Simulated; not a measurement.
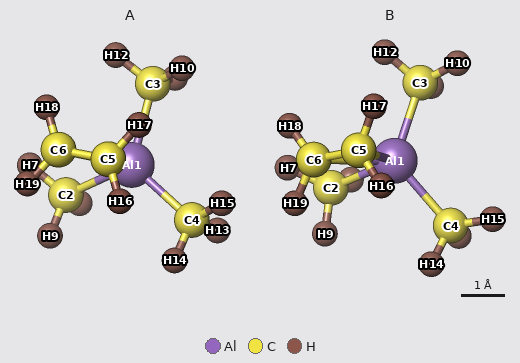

Two geometries of C$_{5}$H$_{13}$Al (started from a transition state, displaced along its imaginary mode), drawn at one scale. One is the start of a relaxation, the other its converged end. The picture is a ball-and-stick view, seen at a tilt.

These are results of RKS PBE0-D4/def2-TZVP, not measurements. Set-up: force threshold 0.005 eV/Å; at most 200 steps.

Question: Which one is relaxed?

Answer: Structure A is the relaxed one. The largest moves after the best rigid fit, 0.73 Å, are those of H atoms. By element the largest moves are H 0.73 Å, C 0.39 Å, Al 0.37 Å. Some distances before and after: Al–C 2.347 → 2.616 Å, Al–C 2.387 → 2.616 Å, Al–C 1.928 → 1.973 Å, C–H 1.127 → 1.084 Å. Bond angles that change, for instance: Al–C–H 95.1° → 108.7°, C–Al–C 106.0° → 117.2°, Al–C–H 123.9° → 113.7°. The energy falls by 14.8 kcal/mol in 22 accepted moves (23 points after the start). The largest force component goes from 3.7 to 0.004 eV/Å. The line search rejected the trial step at point 5 of the run, counted from 0.

Time and hardware: the PBE0-D4/def2-TZVP run behind this (19 atoms in its input) took 38 s on one NVIDIA H100 GPU, with 4 threads of AMD EPYC 7R13. The host and GPU were shared, and the program was a development build.
